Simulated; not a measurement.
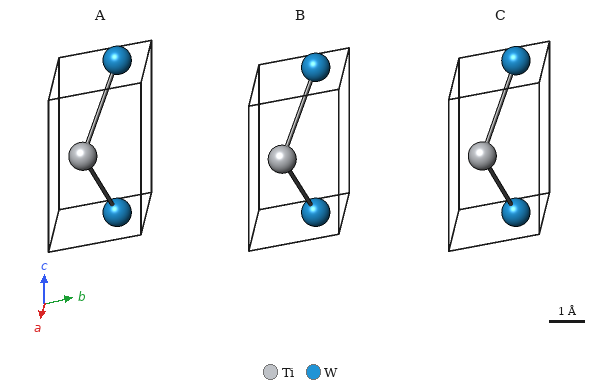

3 geometries from one relaxation of solid TiW (a generated structure, set up in P-6m2) (coarse preliminary run), in shuffled order. The picture is a ball-and-stick view of the cell of the calculation, seen from a free direction.

Level of theory: DFT PBE, scalar-relativistic, plane waves, PAW. Set-up: plane-wave cutoff 420 eV; k-point mesh 6 × 6 × 4; occupations gaussian; smearing width 0.1 eV; no spin polarisation; cell and atoms relaxed; force threshold 0.04 eV/Å; at most 70 steps.

**Order the frames from highest to lowest energy.**

B, A, C. They are steps 0, 1, 5, at +33.5 meV per atom, +24.4 meV per atom relative to the last. After 4 accepted moves (5 points after the start) the energy has fallen by 33.5 meV per atom. All forces vanish by symmetry, so only the cell relaxes. Pressure: 10.48 GPa at the start and 0.00 GPa at the end. At 1 point the geometry stayed and the basis and grid were re-selected for the new cell (energy shift of 0.2 meV per atom at most each time). No atom moves by more than 0.005 Å relative to the cell. The drawn cell changes as follows: a = b 2.825 → 2.835 Å (+0.3 %), c 4.572 → 4.781 Å (+4.6 %); the volume changes by +5.3 %. Some distances before and after: Ti–W 2.808 → 2.897 Å, W–W 2.825 → 2.835 Å, Ti–Ti 2.825 → 2.835 Å. The space group stays P-6m2 (No. 187).

Limits of the set-up: the k-point mesh is coarse for a cell with partly filled bands.

Run time: the PBE cell relaxation behind this (2 atoms in its input) took 3.9 s of wall time on one thread of AMD EPYC 9R45 (Zen 5), with a peak memory of 0.35 GiB. Launch command: `dft run input.yaml --threads 1 --pin off --max-ram 2560MiB --backend cpu --events-out ev --progress --plain --runs-dir out`. The host was shared, so the time is rough. The program was a development build.
